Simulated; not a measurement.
## CH6GaN: molecular dynamics (part 1 of 4)

CH6GaN, computed with RHF/def2-SVP.

It belongs to a series of runs on one base structure; here: dynamics from the highest image of the converged band. Figures and captions count atoms from 1; the log counts them from 0 in places.

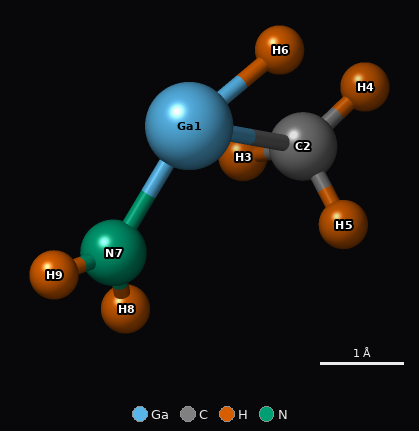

**Figure 1.** The starting structure (ball-and-stick view, seen at a tilt; atoms are numbered from 1 in the order of the input). Sticks mark near contacts.

Input:
```yaml
crystal:
  periodic: [false, false, false]
  atoms:
    - { symbol: Ga, position_ang: [0.536352, -0.018856, -0.742625] }
    - { symbol: C, position_ang: [1.000648, -0.080458, 1.520788] }
    - { symbol: H, position_ang: [0.402171, -0.940472, 1.837489] }
    - { symbol: H, position_ang: [2.000929, -0.165379, 1.946123] }
    - { symbol: H, position_ang: [0.547255, 0.857931, 1.855485] }
    - { symbol: H, position_ang: [1.880763, -0.138376, 0.00767] }
    - { symbol: "N", position_ang: [-1.256698, 0.132307, -0.658616] }
    - { symbol: H, position_ang: [-1.779495, 0.166509, 0.194816] }
    - { symbol: H, position_ang: [-1.847026, 0.186795, -1.463431] }
basis:
  gaussian: { orbitals: def2-SVP }
hamiltonian:
  xc: hf
md:
  timestep: 0.5
  n_steps: 200
  ensemble: nve
  temperature: 100.0
  initial_velocities: maxwell_boltzmann
  seed: 8368
```

Command:
```bash
dft run input.yaml --threads 1 --pin off --max-ram 2048MiB --backend cpu --events-out ev --progress --plain --runs-dir out
```

Log:
```
Engine: dft, aarch64-unknown-linux-gnu
Functional definition: HF
  exchange = exact_x
  correlation = 0
990 factors; integrals over basis functions are off by at most 3.3e-4 eV
mean field evaluation 1: about -54925.0874 eV, gradient 3.9e1 eV
mean field evaluation 2: about -54925.1306 eV, gradient 3.9e1 eV
mean field evaluation 4: about -54929.1577 eV, gradient 3.1e0 eV
mean field evaluation 8: about -54929.2179 eV, gradient 9.5e-2 eV
mean field -54929.21805736 eV, -2018.6115312467 hartree, gradient 2.1e-5 eV, S^2 0.000000; 0 other end points of the search recorded, 0 dependent functions left out
the calculation of the forces begins
reference -54929.21805736 eV, -2018.6115312467 hartree; 25, 25 occupied and 65, 65 virtual orbitals, 990 factors
md step     0: t =     0.00 fs  T =   100.0 K  F+E_penalty+E_count = -54929.21805736 eV  E_kin = 0.090482 eV  conserved = -54929.12757536 eV  (36 SCF iters)
these checks for a lower state are left out or cut short: starts, cluster_reference, orbital_swaps, neighbouring_geometries, increment
990 factors; integrals over basis functions are off by at most 3.5e-4 eV
mean field evaluation 16: about -54929.2156 eV, gradient 1.6e-3 eV
mean field -54929.21562755 eV, -2018.6114419529 hartree, gradient 1.5e-5 eV, S^2 0.000000; 0 other end points of the search recorded, 0 dependent functions left out
the calculation of the forces begins
reference -54929.21562755 eV, -2018.6114419529 hartree; 25, 25 occupied and 65, 65 virtual orbitals, 990 factors
md step     1: t =     0.50 fs  T =    97.4 K  F+E_penalty+E_count = -54929.21562755 eV  E_kin = 0.088101 eV  conserved = -54929.12752640 eV  (29 SCF iters)
[... from here on the SCF iterations and repeated set-up lines of each step are left out, up to the last step ...]
md step     2: t =     1.00 fs  T =    90.5 K  F+E_penalty+E_count = -54929.20924451 eV  E_kin = 0.081861 eV  conserved = -54929.12738342 eV  (29 SCF iters)
md step     3: t =     1.50 fs  T =    81.7 K  F+E_penalty+E_count = -54929.20114915 eV  E_kin = 0.073944 eV  conserved = -54929.12720545 eV  (28 SCF iters)
md step     4: t =     2.00 fs  T =    74.1 K  F+E_penalty+E_count = -54929.19410710 eV  E_kin = 0.067035 eV  conserved = -54929.12707205 eV  (29 SCF iters)
md step     5: t =     2.50 fs  T =    69.8 K  F+E_penalty+E_count = -54929.19018970 eV  E_kin = 0.063149 eV  conserved = -54929.12704090 eV  (28 SCF iters)
md step     6: t =     3.00 fs  T =    69.4 K  F+E_penalty+E_count = -54929.18989407 eV  E_kin = 0.062779 eV  conserved = -54929.12711529 eV  (28 SCF iters)
md step     7: t =     3.50 fs  T =    71.7 K  F+E_penalty+E_count = -54929.19208758 eV  E_kin = 0.064843 eV  conserved = -54929.12724470 eV  (28 SCF iters)
md step     8: t =     4.00 fs  T =    74.5 K  F+E_penalty+E_count = -54929.19477368 eV  E_kin = 0.067417 eV  conserved = -54929.12735631 eV  (28 SCF iters)
md step     9: t =     4.50 fs  T =    76.1 K  F+E_penalty+E_count = -54929.19620767 eV  E_kin = 0.068813 eV  conserved = -54929.12739447 eV  (29 SCF iters)
md step    10: t =     5.00 fs  T =    75.6 K  F+E_penalty+E_count = -54929.19576483 eV  E_kin = 0.068421 eV  conserved = -54929.12734351 eV  (28 SCF iters)
md step    11: t =     5.50 fs  T =    74.0 K  F+E_penalty+E_count = -54929.19420268 eV  E_kin = 0.066976 eV  conserved = -54929.12722641 eV  (29 SCF iters)
md step    12: t =     6.00 fs  T =    73.2 K  F+E_penalty+E_count = -54929.19332355 eV  E_kin = 0.066237 eV  conserved = -54929.12708691 eV  (29 SCF iters)
md step    13: t =     6.50 fs  T =    75.5 K  F+E_penalty+E_count = -54929.19530016 eV  E_kin = 0.068332 eV  conserved = -54929.12696860 eV  (28 SCF iters)
md step    14: t =     7.00 fs  T =    83.0 K  F+E_penalty+E_count = -54929.20199392 eV  E_kin = 0.075096 eV  conserved = -54929.12689830 eV  (28 SCF iters)
md step    15: t =     7.50 fs  T =    96.9 K  F+E_penalty+E_count = -54929.21453120 eV  E_kin = 0.087653 eV  conserved = -54929.12687776 eV  (29 SCF iters)
md step    16: t =     8.00 fs  T =   117.6 K  F+E_penalty+E_count = -54929.23327637 eV  E_kin = 0.106393 eV  conserved = -54929.12688367 eV  (29 SCF iters)
md step    17: t =     8.50 fs  T =   145.1 K  F+E_penalty+E_count = -54929.25820161 eV  E_kin = 0.131325 eV  conserved = -54929.12687621 eV  (28 SCF iters)
md step    18: t =     9.00 fs  T =   179.8 K  F+E_penalty+E_count = -54929.28951455 eV  E_kin = 0.162699 eV  conserved = -54929.12681546 eV  (28 SCF iters)
md step    19: t =     9.50 fs  T =   222.8 K  F+E_penalty+E_count = -54929.32828921 eV  E_kin = 0.201610 eV  conserved = -54929.12667905 eV  (28 SCF iters)
md step    20: t =    10.00 fs  T =   276.7 K  F+E_penalty+E_count = -54929.37681644 eV  E_kin = 0.250340 eV  conserved = -54929.12647607 eV  (35 SCF iters)
md step    21: t =    10.50 fs  T =   345.1 K  F+E_penalty+E_count = -54929.43848079 eV  E_kin = 0.312236 eV  conserved = -54929.12624489 eV  (36 SCF iters)
md step    22: t =    11.00 fs  T =   432.3 K  F+E_penalty+E_count = -54929.51719286 eV  E_kin = 0.391154 eV  conserved = -54929.12603872 eV  (36 SCF iters)
md step    23: t =    11.50 fs  T =   542.3 K  F+E_penalty+E_count = -54929.61660154 eV  E_kin = 0.490694 eV  conserved = -54929.12590794 eV  (35 SCF iters)
md step    24: t =    12.00 fs  T =   678.0 K  F+E_penalty+E_count = -54929.73934996 eV  E_kin = 0.613458 eV  conserved = -54929.12589193 eV  (36 SCF iters)
md step    25: t =    12.50 fs  T =   840.5 K  F+E_penalty+E_count = -54929.88650493 eV  E_kin = 0.760486 eV  conserved = -54929.12601903 eV  (35 SCF iters)
md step    26: t =    13.00 fs  T =  1028.8 K  F+E_penalty+E_count = -54930.05715928 eV  E_kin = 0.930853 eV  conserved = -54929.12630608 eV  (34 SCF iters)
md step    27: t =    13.50 fs  T =  1239.4 K  F+E_penalty+E_count = -54930.24820556 eV  E_kin = 1.121455 eV  conserved = -54929.12675047 eV  (35 SCF iters)
md step    28: t =    14.00 fs  T =  1466.6 K  F+E_penalty+E_count = -54930.45436726 eV  E_kin = 1.327044 eV  conserved = -54929.12732330 eV  (34 SCF iters)
md step    29: t =    14.50 fs  T =  1702.7 K  F+E_penalty+E_count = -54930.66858093 eV  E_kin = 1.540611 eV  conserved = -54929.12797009 eV  (34 SCF iters)
md step    30: t =    15.00 fs  T =  1938.6 K  F+E_penalty+E_count = -54930.88271997 eV  E_kin = 1.754098 eV  conserved = -54929.12862225 eV  (34 SCF iters)
md step    31: t =    15.50 fs  T =  2165.4 K  F+E_penalty+E_count = -54931.08851008 eV  E_kin = 1.959296 eV  conserved = -54929.12921401 eV  (33 SCF iters)
md step    32: t =    16.00 fs  T =  2374.8 K  F+E_penalty+E_count = -54931.27842307 eV  E_kin = 2.148727 eV  conserved = -54929.12969653 eV  (33 SCF iters)
md step    33: t =    16.50 fs  T =  2560.0 K  F+E_penalty+E_count = -54931.44637436 eV  E_kin = 2.316338 eV  conserved = -54929.13003670 eV  (33 SCF iters)
md step    34: t =    17.00 fs  T =  2716.5 K  F+E_penalty+E_count = -54931.58817603 eV  E_kin = 2.457952 eV  conserved = -54929.13022394 eV  (33 SCF iters)
md step    35: t =    17.50 fs  T =  2842.0 K  F+E_penalty+E_count = -54931.70172158 eV  E_kin = 2.571457 eV  conserved = -54929.13026443 eV  (33 SCF iters)
md step    36: t =    18.00 fs  T =  2936.2 K  F+E_penalty+E_count = -54931.78691904 eV  E_kin = 2.656736 eV  conserved = -54929.13018272 eV  (33 SCF iters)
md step    37: t =    18.50 fs  T =  3000.9 K  F+E_penalty+E_count = -54931.84533551 eV  E_kin = 2.715313 eV  conserved = -54929.13002220 eV  (33 SCF iters)
md step    38: t =    19.00 fs  T =  3039.0 K  F+E_penalty+E_count = -54931.87955851 eV  E_kin = 2.749722 eV  conserved = -54929.12983666 eV  (33 SCF iters)
md step    39: t =    19.50 fs  T =  3053.4 K  F+E_penalty+E_count = -54931.89242267 eV  E_kin = 2.762755 eV  conserved = -54929.12966780 eV  (33 SCF iters)
md step    40: t =    20.00 fs  T =  3046.9 K  F+E_penalty+E_count = -54931.88641618 eV  E_kin = 2.756890 eV  conserved = -54929.12952577 eV  (32 SCF iters)
md step    41: t =    20.50 fs  T =  3021.8 K  F+E_penalty+E_count = -54931.86356903 eV  E_kin = 2.734183 eV  conserved = -54929.12938574 eV  (33 SCF iters)
md step    42: t =    21.00 fs  T =  2980.3 K  F+E_penalty+E_count = -54931.82587388 eV  E_kin = 2.696669 eV  conserved = -54929.12920488 eV  (32 SCF iters)
md step    43: t =    21.50 fs  T =  2925.4 K  F+E_penalty+E_count = -54931.77594773 eV  E_kin = 2.646991 eV  conserved = -54929.12895708 eV  (32 SCF iters)
md step    44: t =    22.00 fs  T =  2861.1 K  F+E_penalty+E_count = -54931.71743781 eV  E_kin = 2.588783 eV  conserved = -54929.12865496 eV  (33 SCF iters)
md step    45: t =    22.50 fs  T =  2792.2 K  F+E_penalty+E_count = -54931.65482585 eV  E_kin = 2.526476 eV  conserved = -54929.12835001 eV  (33 SCF iters)
md step    46: t =    23.00 fs  T =  2723.8 K  F+E_penalty+E_count = -54931.59264521 eV  E_kin = 2.464538 eV  conserved = -54929.12810696 eV  (35 SCF iters)
md step    47: t =    23.50 fs  T =  2659.7 K  F+E_penalty+E_count = -54931.53449258 eV  E_kin = 2.406522 eV  conserved = -54929.12797062 eV  (32 SCF iters)
md step    48: t =    24.00 fs  T =  2602.1 K  F+E_penalty+E_count = -54931.48233303 eV  E_kin = 2.354387 eV  conserved = -54929.12794578 eV  (33 SCF iters)
md step    49: t =    24.50 fs  T =  2551.2 K  F+E_penalty+E_count = -54931.43641269 eV  E_kin = 2.308414 eV  conserved = -54929.12799896 eV  (33 SCF iters)
md step    50: t =    25.00 fs  T =  2506.2 K  F+E_penalty+E_count = -54931.39576301 eV  E_kin = 2.267685 eV  conserved = -54929.12807842 eV  (32 SCF iters)
md step    51: t =    25.50 fs  T =  2465.6 K  F+E_penalty+E_count = -54931.35901806 eV  E_kin = 2.230884 eV  conserved = -54929.12813367 eV  (33 SCF iters)
md step    52: t =    26.00 fs  T =  2428.2 K  F+E_penalty+E_count = -54931.32521373 eV  E_kin = 2.197081 eV  conserved = -54929.12813251 eV  (34 SCF iters)
md step    53: t =    26.50 fs  T =  2394.1 K  F+E_penalty+E_count = -54931.29430580 eV  E_kin = 2.166236 eV  conserved = -54929.12806947 eV  (34 SCF iters)
md step    54: t =    27.00 fs  T =  2364.3 K  F+E_penalty+E_count = -54931.26726313 eV  E_kin = 2.139295 eV  conserved = -54929.12796795 eV  (34 SCF iters)
md step    55: t =    27.50 fs  T =  2340.6 K  F+E_penalty+E_count = -54931.24569721 eV  E_kin = 2.117821 eV  conserved = -54929.12787574 eV  (34 SCF iters)
md step    56: t =    28.00 fs  T =  2324.5 K  F+E_penalty+E_count = -54931.23111750 eV  E_kin = 2.103271 eV  conserved = -54929.12784661 eV  (34 SCF iters)
md step    57: t =    28.50 fs  T =  2316.7 K  F+E_penalty+E_count = -54931.22408362 eV  E_kin = 2.096164 eV  conserved = -54929.12791950 eV  (33 SCF iters)
md step    58: t =    29.00 fs  T =  2315.9 K  F+E_penalty+E_count = -54931.22361383 eV  E_kin = 2.095517 eV  conserved = -54929.12809722 eV  (34 SCF iters)
md step    59: t =    29.50 fs  T =  2319.6 K  F+E_penalty+E_count = -54931.22714691 eV  E_kin = 2.098801 eV  conserved = -54929.12834572 eV  (33 SCF iters)
md step    60: t =    30.00 fs  T =  2323.6 K  F+E_penalty+E_count = -54931.23107795 eV  E_kin = 2.102467 eV  conserved = -54929.12861086 eV  (34 SCF iters)
md step    61: t =    30.50 fs  T =  2324.0 K  F+E_penalty+E_count = -54931.23161106 eV  E_kin = 2.102768 eV  conserved = -54929.12884352 eV  (34 SCF iters)
md step    62: t =    31.00 fs  T =  2317.1 K  F+E_penalty+E_count = -54931.22554469 eV  E_kin = 2.096528 eV  conserved = -54929.12901638 eV  (34 SCF iters)
md step    63: t =    31.50 fs  T =  2300.5 K  F+E_penalty+E_count = -54931.21069708 eV  E_kin = 2.081562 eV  conserved = -54929.12913532 eV  (34 SCF iters)
md step    64: t =    32.00 fs  T =  2273.0 K  F+E_penalty+E_count = -54931.18584066 eV  E_kin = 2.056611 eV  conserved = -54929.12922991 eV  (33 SCF iters)
md step    65: t =    32.50 fs  T =  2233.5 K  F+E_penalty+E_count = -54931.15023334 eV  E_kin = 2.020891 eV  conserved = -54929.12934195 eV  (34 SCF iters)
md step    66: t =    33.00 fs  T =  2181.0 K  F+E_penalty+E_count = -54931.10295712 eV  E_kin = 1.973452 eV  conserved = -54929.12950536 eV  (34 SCF iters)
md step    67: t =    33.50 fs  T =  2113.9 K  F+E_penalty+E_count = -54931.04238492 eV  E_kin = 1.912661 eV  conserved = -54929.12972430 eV  (33 SCF iters)
md step    68: t =    34.00 fs  T =  2029.3 K  F+E_penalty+E_count = -54930.96610719 eV  E_kin = 1.836145 eV  conserved = -54929.12996211 eV  (34 SCF iters)
md step    69: t =    34.50 fs  T =  1924.6 K  F+E_penalty+E_count = -54930.87151434 eV  E_kin = 1.741374 eV  conserved = -54929.13014052 eV  (34 SCF iters)
md step    70: t =    35.00 fs  T =  1798.0 K  F+E_penalty+E_count = -54930.75702824 eV  E_kin = 1.626873 eV  conserved = -54929.13015515 eV  (34 SCF iters)
md step    71: t =    35.50 fs  T =  1651.0 K  F+E_penalty+E_count = -54930.62376608 eV  E_kin = 1.493870 eV  conserved = -54929.12989596 eV  (34 SCF iters)
md step    72: t =    36.00 fs  T =  1489.8 K  F+E_penalty+E_count = -54930.47730105 eV  E_kin = 1.348035 eV  conserved = -54929.12926651 eV  (34 SCF iters)
md step    73: t =    36.50 fs  T =  1327.2 K  F+E_penalty+E_count = -54930.32910468 eV  E_kin = 1.200879 eV  conserved = -54929.12822540 eV  (34 SCF iters)
md step    74: t =    37.00 fs  T =  1182.7 K  F+E_penalty+E_count = -54930.19699963 eV  E_kin = 1.070145 eV  conserved = -54929.12685475 eV  (34 SCF iters)
md step    75: t =    37.50 fs  T =  1081.1 K  F+E_penalty+E_count = -54930.10361435 eV  E_kin = 0.978187 eV  conserved = -54929.12542693 eV  (34 SCF iters)
md step    76: t =    38.00 fs  T =  1047.2 K  F+E_penalty+E_count = -54930.07193633 eV  E_kin = 0.947538 eV  conserved = -54929.12439824 eV  (34 SCF iters)
md step    77: t =    38.50 fs  T =  1098.6 K  F+E_penalty+E_count = -54930.11828129 eV  E_kin = 0.994033 eV  conserved = -54929.12424793 eV  (34 SCF iters)
md step    78: t =    39.00 fs  T =  1237.8 K  F+E_penalty+E_count = -54930.24521249 eV  E_kin = 1.120011 eV  conserved = -54929.12520105 eV  (35 SCF iters)
md step    79: t =    39.50 fs  T =  1449.3 K  F+E_penalty+E_count = -54930.43837989 eV  E_kin = 1.311334 eV  conserved = -54929.12704585 eV  (35 SCF iters)
md step    80: t =    40.00 fs  T =  1702.6 K  F+E_penalty+E_count = -54930.66976952 eV  E_kin = 1.540548 eV  conserved = -54929.12922146 eV  (35 SCF iters)
md step    81: t =    40.50 fs  T =  1961.6 K  F+E_penalty+E_count = -54930.90600443 eV  E_kin = 1.774888 eV  conserved = -54929.13111625 eV  (35 SCF iters)
md step    82: t =    41.00 fs  T =  2193.9 K  F+E_penalty+E_count = -54931.11740911 eV  E_kin = 1.985069 eV  conserved = -54929.13234057 eV  (35 SCF iters)
md step    83: t =    41.50 fs  T =  2377.4 K  F+E_penalty+E_count = -54931.28391019 eV  E_kin = 2.151100 eV  conserved = -54929.13280983 eV  (34 SCF iters)
md step    84: t =    42.00 fs  T =  2501.9 K  F+E_penalty+E_count = -54931.39648140 eV  E_kin = 2.263813 eV  conserved = -54929.13266808 eV  (34 SCF iters)
md step    85: t =    42.50 fs  T =  2567.4 K  F+E_penalty+E_count = -54931.45519147 eV  E_kin = 2.323037 eV  conserved = -54929.13215461 eV  (34 SCF iters)
md step    86: t =    43.00 fs  T =  2579.8 K  F+E_penalty+E_count = -54931.46578263 eV  E_kin = 2.334292 eV  conserved = -54929.13149076 eV  (34 SCF iters)
md step    87: t =    43.50 fs  T =  2548.1 K  F+E_penalty+E_count = -54931.43643068 eV  E_kin = 2.305608 eV  conserved = -54929.13082285 eV  (34 SCF iters)
md step    88: t =    44.00 fs  T =  2481.6 K  F+E_penalty+E_count = -54931.37561360 eV  E_kin = 2.245409 eV  conserved = -54929.13020502 eV  (34 SCF iters)
md step    89: t =    44.50 fs  T =  2389.1 K  F+E_penalty+E_count = -54931.29130757 eV  E_kin = 2.161678 eV  conserved = -54929.12962935 eV  (34 SCF iters)
md step    90: t =    45.00 fs  T =  2278.9 K  F+E_penalty+E_count = -54931.19109088 eV  E_kin = 2.062015 eV  conserved = -54929.12907600 eV  (34 SCF iters)
md step    91: t =    45.50 fs  T =  2159.4 K  F+E_penalty+E_count = -54931.08244212 eV  E_kin = 1.953894 eV  conserved = -54929.12854844 eV  (34 SCF iters)
md step    92: t =    46.00 fs  T =  2038.6 K  F+E_penalty+E_count = -54930.97267154 eV  E_kin = 1.844590 eV  conserved = -54929.12808122 eV  (34 SCF iters)
md step    93: t =    46.50 fs  T =  1923.8 K  F+E_penalty+E_count = -54930.86838398 eV  E_kin = 1.740668 eV  conserved = -54929.12771607 eV  (34 SCF iters)
md step    94: t =    47.00 fs  T =  1820.6 K  F+E_penalty+E_count = -54930.77482229 eV  E_kin = 1.647350 eV  conserved = -54929.12747204 eV  (34 SCF iters)
md step    95: t =    47.50 fs  T =  1733.2 K  F+E_penalty+E_count = -54930.69552810 eV  E_kin = 1.568193 eV  conserved = -54929.12733516 eV  (34 SCF iters)
md step    96: t =    48.00 fs  T =  1663.6 K  F+E_penalty+E_count = -54930.63248869 eV  E_kin = 1.505217 eV  conserved = -54929.12727167 eV  (34 SCF iters)
md step    97: t =    48.50 fs  T =  1612.9 K  F+E_penalty+E_count = -54930.58660211 eV  E_kin = 1.459355 eV  conserved = -54929.12724709 eV  (34 SCF iters)
md step    98: t =    49.00 fs  T =  1581.5 K  F+E_penalty+E_count = -54930.55816990 eV  E_kin = 1.430929 eV  conserved = -54929.12724120 eV  (34 SCF iters)
md step    99: t =    49.50 fs  T =  1569.3 K  F+E_penalty+E_count = -54930.54721519 eV  E_kin = 1.419970 eV  conserved = -54929.12724543 eV  (35 SCF iters)
md step   100: t =    50.00 fs  T =  1576.4 K  F+E_penalty+E_count = -54930.55362172 eV  E_kin = 1.426364 eV  conserved = -54929.12725748 eV  (34 SCF iters)
md step   101: t =    50.50 fs  T =  1602.4 K  F+E_penalty+E_count = -54930.57718238 eV  E_kin = 1.449909 eV  conserved = -54929.12727378 eV  (34 SCF iters)
md step   102: t =    51.00 fs  T =  1647.1 K  F+E_penalty+E_count = -54930.61765461 eV  E_kin = 1.490366 eV  conserved = -54929.12728881 eV  (34 SCF iters)
md step   103: t =    51.50 fs  T =  1710.3 K  F+E_penalty+E_count = -54930.67483928 eV  E_kin = 1.547539 eV  conserved = -54929.12729983 eV  (34 SCF iters)
md step   104: t =    52.00 fs  T =  1791.9 K  F+E_penalty+E_count = -54930.74861845 eV  E_kin = 1.621307 eV  conserved = -54929.12731144 eV  (34 SCF iters)
md step   105: t =    52.50 fs  T =  1891.6 K  F+E_penalty+E_count = -54930.83886780 eV  E_kin = 1.711526 eV  conserved = -54929.12734170 eV  (34 SCF iters)
md step   106: t =    53.00 fs  T =  2009.0 K  F+E_penalty+E_count = -54930.94518477 eV  E_kin = 1.817766 eV  conserved = -54929.12741866 eV  (33 SCF iters)
md step   107: t =    53.50 fs  T =  2142.8 K  F+E_penalty+E_count = -54931.06646449 eV  E_kin = 1.938887 eV  conserved = -54929.12757751 eV  (35 SCF iters)
md step   108: t =    54.00 fs  T =  2290.6 K  F+E_penalty+E_count = -54931.20038941 eV  E_kin = 2.072540 eV  conserved = -54929.12784916 eV  (34 SCF iters)
```

Timing: the run behind this (9 atoms in its input) needed 5 min of wall time on one thread of Arm Neoverse V2, with a peak memory of 0.16 GiB. The host was shared with other jobs. The program was a development build.
